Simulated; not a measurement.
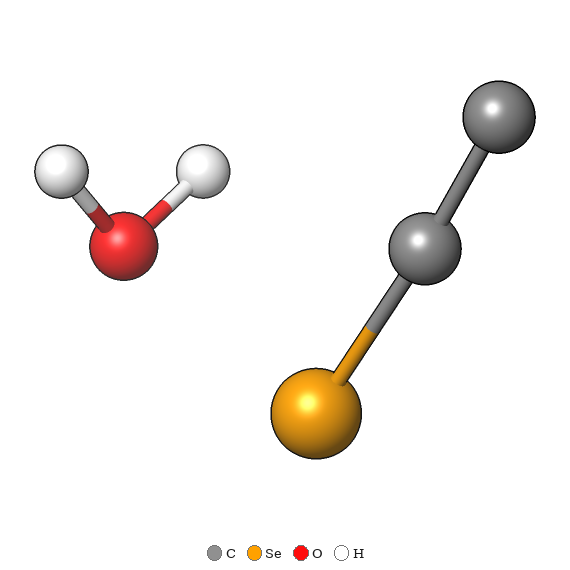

The geometry was computed by an optimisation with PBE0-D4/def2-TZVP. No frequency run is at hand to confirm it as a minimum. Method: RKS PBE0-D4/def2-TZVPP.

Computed properties:

The species is C2H2OSe.
- HOMO energy (Kohn–Sham orbital): −6.50 eV
- LUMO energy (Kohn–Sham orbital): −4.51 eV
- HOMO–LUMO gap: 1.98 eV

Run time: the PBE0-D4/def2-TZVPP run behind this (6 atoms in its input) took 2.4 s of wall time on 2 threads of Intel Xeon 6975P-C. The host was shared, so the time is rough. The program was a development build.
